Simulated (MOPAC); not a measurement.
Run report: GeH$_{3}$O$_{2}$F, geometry relaxation (part 1 of 2)

System: GeH$_{3}$O$_{2}$F, SMILES [OH][GeH]([OH])[F].
Method: PM6-D3H4, closed shell, dispersion D3H4, COSMO solvent ethanol (MOPAC 23.2.5).

The geometry comes from this level: PBE0-D4/def2-TZVP.

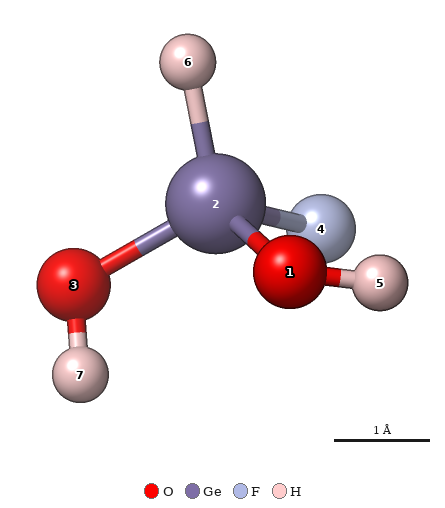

*The starting structure (ball-and-stick view, seen at a tilt; atoms are numbered from 1 in the order of the input). Sticks mark near contacts.*

Bond lengths as drawn: F–Ge 1.74 Å, Ge–H 1.52 Å, Ge–O 1.75 to 1.76 Å and H–O 0.96 Å.

Input (run.py)
```python
from ase.calculators.mopac import MOPAC
from ase.vibrations import Vibrations
from ase.optimize import BFGS
from ase import Atoms

atoms = Atoms(
    ['O', 'Ge', 'O', 'F', 'H', 'H', 'H'],
    positions=[
        [-0.352900, 1.140300, -0.859300],
        [-0.107500, -0.026800, 0.432400],
        [1.518200, -0.656000, 0.307600],
        [-1.260300, -1.284500, 0.113200],
        [-1.209200, 1.041800, -1.283900],
        [-0.331400, 0.485800, 1.847500],
        [1.804400, -0.768700, -0.603100],
    ],
)
calc = MOPAC(label="job", method="PM6-D3H4", task="1SCF GRADIENTS PL EPS=24.9 SHIFT=1 ITRY=100 CAMP-KING DAMP=1.0 AUX(PRECISION=9) THREADS=1")
atoms.calc = calc
opt = BFGS(atoms, trajectory="opt.traj")
done = opt.run(fmax=0.05, steps=80)
print("converged:", done)
energy = atoms.get_potential_energy()
print(f"heat of formation: {energy:.6f} eV")
print("forces (eV/A):")
for sym, f in zip(atoms.get_chemical_symbols(), atoms.get_forces()):
    print(f"{sym:2s} {f[0]:10.5f} {f[1]:10.5f} {f[2]:10.5f}")
print("dipole (e A):", atoms.get_dipole_moment().round(4))
homo, lumo = calc.get_homo_lumo_levels()
print(f"HOMO {homo:.3f} eV, LUMO {lumo:.3f} eV, gap {lumo - homo:.3f} eV")
print("final positions (A):")
for atom in atoms:
    print(f"{atom.symbol:2s} {atom.x:11.6f} {atom.y:11.6f} {atom.z:11.6f}")
vib = Vibrations(atoms, name="vib", delta=0.01)
vib.run()
vib.summary()
```

Run on 1 thread of Arm Neoverse N1, 16 GiB of memory available, shared host.

Launched with:
```bash
export ASE_MOPAC_COMMAND="mopac PREFIX.mop > /dev/null 2>&1"
python run.py
```

Output
```
Step          Energy          fmax
BFGS:    0        -8.188667        2.922474
BFGS:    1        -8.307600        1.154111
BFGS:    2        -8.358879        0.818280
BFGS:    3        -8.390623        0.910724
BFGS:    4        -8.458100        0.481169
BFGS:    5        -8.469205        0.224453
BFGS:    6        -8.472462        0.153383
BFGS:    7        -8.474137        0.153160
BFGS:    8        -8.480187        0.270602
BFGS:    9        -8.495341        0.371824
BFGS:   10        -8.517532        0.367024
BFGS:   11        -8.513885        0.345461
BFGS:   12        -8.521093        0.213136
BFGS:   13        -8.526036        0.219400
BFGS:   14        -8.537564        0.377896
BFGS:   15        -8.547166        0.416636
BFGS:   16        -8.558765        0.344825
BFGS:   17        -8.559419        0.434931
BFGS:   18        -8.564044        0.175168
BFGS:   19        -8.564247        0.191575
BFGS:   20        -8.570630        0.206993
BFGS:   21        -8.572230        0.257214
BFGS:   22        -8.575685        0.184544
BFGS:   23        -8.584450        0.109458
BFGS:   24        -8.588508        0.081660
BFGS:   25        -8.589162        0.066723
BFGS:   26        -8.589480        0.067754
BFGS:   27        -8.590092        0.101116
BFGS:   28        -8.590868        0.107510
BFGS:   29        -8.590510        0.110660
BFGS:   30        -8.592814        0.088377
BFGS:   31        -8.596465        0.062682
BFGS:   32        -8.597349        0.039731
converged: True
heat of formation: -8.597349 eV
forces (eV/A):
O    -0.00161   -0.00386   -0.02605
Ge    0.01076    0.03811    0.00265
O    -0.01653   -0.03567    0.00575
F     0.01168    0.00188    0.02458
H     0.00783   -0.00039    0.00316
H    -0.01093   -0.02276    0.01110
H    -0.00121    0.02270   -0.02119
dipole (e A): [0.1999 0.3156 0.253 ]
HOMO -12.204 eV, LUMO 0.727 eV, gap 12.931 eV
final positions (A):
O    -0.746933    1.141783   -0.615061
Ge   -0.166899    0.035417    0.613857
O     1.421511   -0.505868    0.108351
F    -1.096518   -1.364722    0.122824
H    -0.742288    1.015014   -1.548500
H    -0.266728    0.515963    1.982972
H     1.659154   -0.905686   -0.710042
---------------------
  #    meV     cm^-1
---------------------
  0    6.7i     53.9i
  1    2.8i     22.3i
  2    0.6i      5.1i
  3    0.4i      2.8i
  4    1.2       9.4
  5    4.9      39.5
  6   18.2     146.4
  7   18.7     150.8
  8   23.2     187.4
  9   32.0     257.8
 10   34.6     279.4
 11   68.2     550.1
 12   69.9     563.6
 13   75.4     608.1
 14   77.3     623.6
 15   78.3     631.7
 16   98.6     795.3
 17  100.6     811.2
 18  291.6    2351.6
 19  296.1    2387.9
 20  305.3    2462.5
---------------------
Zero-point energy: 0.797 eV
```

Trajectory as extended XYZ (Å, eV, eV/Å), 33 frames, from step=0 to step=32
```
7
Properties=species:S:1:pos:R:3:forces:R:3 step=0 energy=-8.18867
O    -0.3529    1.1403   -0.8593   -0.3151  -0.2723  -0.0964
Ge   -0.1075   -0.0268    0.4324   -0.2882   0.8535   2.7802
O     1.5182   -0.6560    0.3076   -0.1324  -0.0538  -0.6619
F    -1.2603   -1.2845    0.1132   -0.0782  -0.3107  -0.3160
H    -1.2092    1.0418   -1.2839   -0.0633   0.4408  -0.6257
H    -0.3314    0.4858    1.8475    0.1735  -0.3294  -0.9888
H     1.8044   -0.7687   -0.6031    0.7036  -0.3281  -0.0913
7
Properties=species:S:1:pos:R:3:forces:R:3 step=1 energy=-8.30760
O    -0.3574    1.1364   -0.8607   -0.2511  -0.4632   0.2223
Ge   -0.1116   -0.0146    0.4721   -0.1481   0.3494   1.0899
O     1.5163   -0.6568    0.2981   -0.3298   0.0520  -0.5000
F    -1.2614   -1.2889    0.1087    0.1639  -0.0262  -0.1949
H    -1.2101    1.0481   -1.2928    0.0010   0.3489  -0.5113
H    -0.3289    0.4811    1.8334    0.0352   0.0073  -0.0338
H     1.8145   -0.7734   -0.6044    0.5289  -0.2682  -0.0722
7
Properties=species:S:1:pos:R:3:forces:R:3 step=2 energy=-8.35888
O    -0.3645    1.1242   -0.8554   -0.2598  -0.4628   0.3146
Ge   -0.1161   -0.0037    0.5066   -0.0161  -0.1221  -0.2555
O     1.5078   -0.6556    0.2840   -0.3778   0.0960  -0.3505
F    -1.2576   -1.2904    0.1030    0.2942   0.1466  -0.0944
H    -1.2102    1.0579   -1.3072    0.1107   0.2478  -0.3520
H    -0.3276    0.4804    1.8299   -0.0746   0.2864   0.7629
H     1.8294   -0.7809   -0.6064    0.3233  -0.1919  -0.0252
7
Properties=species:S:1:pos:R:3:forces:R:3 step=3 energy=-8.39062
O    -0.3726    1.1107   -0.8481   -0.2811  -0.3467   0.2358
Ge   -0.1187    0.0003    0.5218   -0.0132  -0.2224  -0.5357
O     1.4975   -0.6536    0.2707   -0.2834   0.0730  -0.2692
F    -1.2510   -1.2891    0.0984    0.2864   0.1497  -0.0586
H    -1.2084    1.0672   -1.3204    0.1806   0.1732  -0.2373
H    -0.3280    0.4845    1.8399   -0.0721   0.3108   0.8530
H     1.8426   -0.7880   -0.6079    0.1827  -0.1376   0.0120
7
Properties=species:S:1:pos:R:3:forces:R:3 step=4 energy=-8.45810
O    -0.3991    1.0736   -0.8283   -0.2966   0.0108  -0.0527
Ge   -0.1262    0.0055    0.5488   -0.0417  -0.1645  -0.3956
O     1.4693   -0.6481    0.2338    0.0054  -0.0023  -0.0996
F    -1.2302   -1.2839    0.0862    0.1551   0.0260  -0.0271
H    -1.1989    1.0921   -1.3557    0.2887  -0.0070   0.0163
H    -0.3298    0.5000    1.8800    0.0297   0.1478   0.4569
H     1.8762   -0.8072   -0.6104   -0.1404  -0.0108   0.1017
7
Properties=species:S:1:pos:R:3:forces:R:3 step=5 energy=-8.46921
O    -0.4103    1.0652   -0.8247   -0.2023   0.0871  -0.0432
Ge   -0.1288    0.0049    0.5515   -0.0324  -0.0333  -0.1137
O     1.4629   -0.6470    0.2231    0.0317  -0.0022  -0.0203
F    -1.2230   -1.2827    0.0826    0.0865  -0.0538  -0.0367
H    -1.1921    1.0980   -1.3641    0.2082  -0.0376  -0.0064
H    -0.3295    0.5055    1.8953    0.0833   0.0366   0.1527
H     1.8821   -0.8121   -0.6093   -0.1750   0.0031   0.0676
7
Properties=species:S:1:pos:R:3:forces:R:3 step=6 energy=-8.47246
O    -0.4183    1.0635   -0.8240   -0.0840   0.0873   0.0476
Ge   -0.1304    0.0046    0.5515   -0.0205   0.0502   0.0379
O     1.4609   -0.6465    0.2187   -0.0013   0.0199   0.0478
F    -1.2187   -1.2834    0.0804    0.0538  -0.0873  -0.0432
H    -1.1858    1.0997   -1.3677    0.0967  -0.0400  -0.0797
H    -0.3277    0.5081    1.9033    0.1081  -0.0219  -0.0182
H     1.8813   -0.8140   -0.6078   -0.1530  -0.0082   0.0078
7
Properties=species:S:1:pos:R:3:forces:R:3 step=7 energy=-8.47414
O    -0.4243    1.0641   -0.8223   -0.0041   0.0808   0.1160
Ge   -0.1317    0.0053    0.5518   -0.0234   0.0746   0.0981
O     1.4595   -0.6458    0.2171   -0.0300   0.0340   0.0859
F    -1.2152   -1.2855    0.0784    0.0513  -0.0843  -0.0394
H    -1.1804    1.0998   -1.3715    0.0214  -0.0406  -0.1328
H    -0.3245    0.5092    1.9078    0.1119  -0.0467  -0.0936
H     1.8779   -0.8153   -0.6068   -0.1271  -0.0179  -0.0342
7
Properties=species:S:1:pos:R:3:forces:R:3 step=8 energy=-8.48019
O    -0.4378    1.0675   -0.8157    0.1194   0.0833   0.2281
Ge   -0.1353    0.0081    0.5540   -0.0438   0.0755   0.1481
O     1.4557   -0.6433    0.2158   -0.0665   0.0565   0.1345
F    -1.2056   -1.2918    0.0729    0.0593  -0.0547  -0.0170
H    -1.1679    1.0992   -1.3833   -0.0912  -0.0522  -0.2147
H    -0.3149    0.5108    1.9162    0.1019  -0.0723  -0.1795
H     1.8670   -0.8186   -0.6056   -0.0790  -0.0361  -0.0995
7
Properties=species:S:1:pos:R:3:forces:R:3 step=9 energy=-8.49534
O    -0.4633    1.0778   -0.7976    0.1834   0.1257   0.2980
Ge   -0.1437    0.0145    0.5592   -0.0590   0.0219   0.2185
O     1.4475   -0.6371    0.2170   -0.1062   0.0839   0.1680
F    -1.1845   -1.3059    0.0617    0.0736   0.0126   0.0255
H    -1.1432    1.0956   -1.4111   -0.1480  -0.0867  -0.2663
H    -0.2928    0.5126    1.9300    0.0560  -0.0917  -0.2610
H     1.8413   -0.8256   -0.6049    0.0001  -0.0655  -0.1827
7
Properties=species:S:1:pos:R:3:forces:R:3 step=10 energy=-8.51753
O    -0.5250    1.1085   -0.7477    0.0090   0.2292   0.1681
Ge   -0.1659    0.0290    0.5750   -0.1127  -0.1185   0.2072
O     1.4254   -0.6198    0.2238   -0.0701   0.0995   0.1101
F    -1.1301   -1.3404    0.0350    0.0990   0.1894   0.1309
H    -1.0824    1.0836   -1.4847    0.0493  -0.1869  -0.0410
H    -0.2367    0.5153    1.9596   -0.0795  -0.1020  -0.3435
H     1.7759   -0.8444   -0.6067    0.1050  -0.1107  -0.2319
7
Properties=species:S:1:pos:R:3:forces:R:3 step=11 energy=-8.51389
O    -0.5560    1.1344   -0.7213   -0.1352   0.1869   0.0008
Ge   -0.1787    0.0338    0.5811   -0.1017  -0.0969   0.1276
O     1.4166   -0.6096    0.2345   -0.0136   0.0468  -0.0787
F    -1.1015   -1.3567    0.0243    0.0746   0.2281   0.1543
H    -1.0483    1.0702   -1.5193    0.2008  -0.1943   0.2032
H    -0.2071    0.5134    1.9657   -0.1668  -0.0662  -0.2617
H     1.7364   -0.8535   -0.6106    0.1419  -0.1045  -0.1455
7
Properties=species:S:1:pos:R:3:forces:R:3 step=12 energy=-8.52109
O    -0.5473    1.1421   -0.7262   -0.0453   0.0834   0.1908
Ge   -0.1777    0.0296    0.5779   -0.0304   0.0125  -0.0440
O     1.4218   -0.6103    0.2404    0.0037   0.0190  -0.1955
F    -1.1075   -1.3502    0.0317    0.0042   0.1060   0.0848
H    -1.0527    1.0630   -1.5058    0.1114  -0.1590   0.0276
H    -0.2142    0.5089    1.9506   -0.1617   0.0187  -0.0194
H     1.7390   -0.8511   -0.6143    0.1179  -0.0807  -0.0444
7
Properties=species:S:1:pos:R:3:forces:R:3 step=13 energy=-8.52604
O    -0.5525    1.1471   -0.7190   -0.0765   0.0749   0.1480
Ge   -0.1809    0.0295    0.5807    0.0796   0.0470  -0.1318
O     1.4199   -0.6081    0.2369    0.0127   0.0093  -0.2188
F    -1.1034   -1.3474    0.0334   -0.0606   0.0151   0.0480
H    -1.0459    1.0575   -1.5083    0.1331  -0.1462   0.0574
H    -0.2158    0.5085    1.9482   -0.1587   0.0527   0.0876
H     1.7398   -0.8552   -0.6175    0.0704  -0.0528   0.0097
7
Properties=species:S:1:pos:R:3:forces:R:3 step=14 energy=-8.53756
O    -0.5702    1.1603   -0.6961   -0.1746   0.0915  -0.0396
Ge   -0.1862    0.0314    0.5867    0.2919   0.0900  -0.2225
O     1.4131   -0.6016    0.2212    0.0466  -0.0029  -0.2018
F    -1.0930   -1.3416    0.0373   -0.1837  -0.1694  -0.0235
H    -1.0238    1.0416   -1.5164    0.1980  -0.1007   0.1675
H    -0.2223    0.5095    1.9473   -0.1385   0.0912   0.2366
H     1.7437   -0.8678   -0.6255   -0.0398   0.0002   0.0834
7
Properties=species:S:1:pos:R:3:forces:R:3 step=15 energy=-8.54717
O    -0.5879    1.1756   -0.6753   -0.2440   0.0674  -0.2162
Ge   -0.1864    0.0346    0.5885    0.3656   0.0961  -0.1752
O     1.4080   -0.5955    0.2051    0.0922  -0.0164  -0.1679
F    -1.0867   -1.3391    0.0411   -0.2309  -0.2381  -0.0549
H    -1.0010    1.0243   -1.5208    0.2303  -0.0304   0.2381
H    -0.2306    0.5111    1.9482   -0.1127   0.0898   0.2754
H     1.7459   -0.8791   -0.6323   -0.1004   0.0317   0.1006
7
Properties=species:S:1:pos:R:3:forces:R:3 step=16 energy=-8.55876
O    -0.6039    1.1898   -0.6571   -0.2302   0.0360  -0.2542
Ge   -0.1761    0.0389    0.5868    0.2923   0.0447  -0.0119
O     1.4059   -0.5905    0.1771    0.1471  -0.0065  -0.0426
F    -1.0921   -1.3334    0.0497   -0.1914  -0.2024  -0.0458
H    -0.9788    1.0036   -1.5122    0.1795   0.0484   0.1224
H    -0.2548    0.5149    1.9501   -0.0406   0.0374   0.1834
H     1.7611   -0.8914   -0.6400   -0.1567   0.0423   0.0488
```

Run time: the MOPAC run behind this (7 atoms in its input) took 6.6 s (wall time) on one thread of Arm Neoverse N1. The machine was shared with other jobs.
